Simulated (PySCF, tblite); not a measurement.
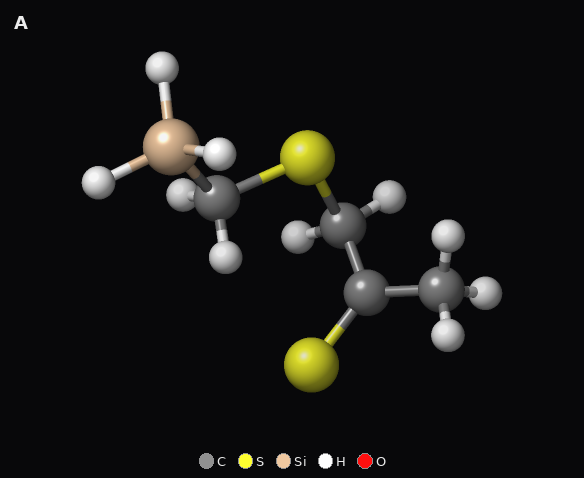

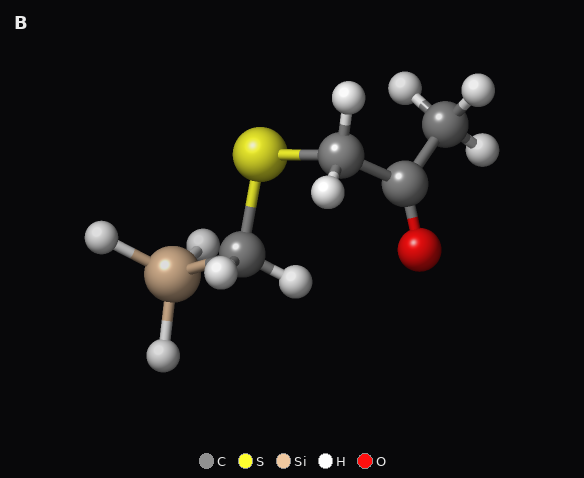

Two related species, optimised with GFN2-xTB; properties computed with PySCF 2.14.0. Both: charge 0, singlet.

> Identify both.

A is C4H10S2Si (CC(=S)CSC[SiH3]), B is C4H10OSSi (CC(=O)CSC[SiH3]).

Compare them. With PBE0/pcSseg-1: dipole moment (D), HOMO–LUMO gap (eV), HOMO energy (Kohn–Sham orbital) (eV), shielding of Si (ppm), Hirshfeld charge of Si (e), IAO charge of Si (e). With GFN2-xTB: mean Si–C length (Å), mean Si–H length (Å).

| quantity | A | B |
| --- | --- | --- |
| dipole moment (D) | 1.43 | 1.54 |
| HOMO–LUMO gap (eV) | 4.20 | 5.86 |
| HOMO energy (Kohn–Sham orbital) (eV) | −6.34 | −6.63 |
| shielding of Si (ppm) | 423.5 | 423.0 |
| Hirshfeld charge of Si (e) | 0.32 | 0.32 |
| IAO charge of Si (e) | 0.62 | 0.62 |
| mean Si–C length (Å) | 1.907 | 1.906 |
| mean Si–H length (Å) | 1.462 | 1.462 |

Each is one conformer, and GFN2-xTB frequency runs at these geometries show minima.

The geometry is semi-empirical. Around Si such bond lengths and angles can be off by a tenth of an ångström or more and by several degrees, and values that hang on the shape move with them.

Wall time of the runs with 17 atoms in the input: PBE0/pcSseg-1 NMR shielding in PySCF (2 runs), 53 to 65 s each. They ran on one thread of Arm Neoverse N1. Each time covers all that its run computed. The hosts were shared, so the times are rough.
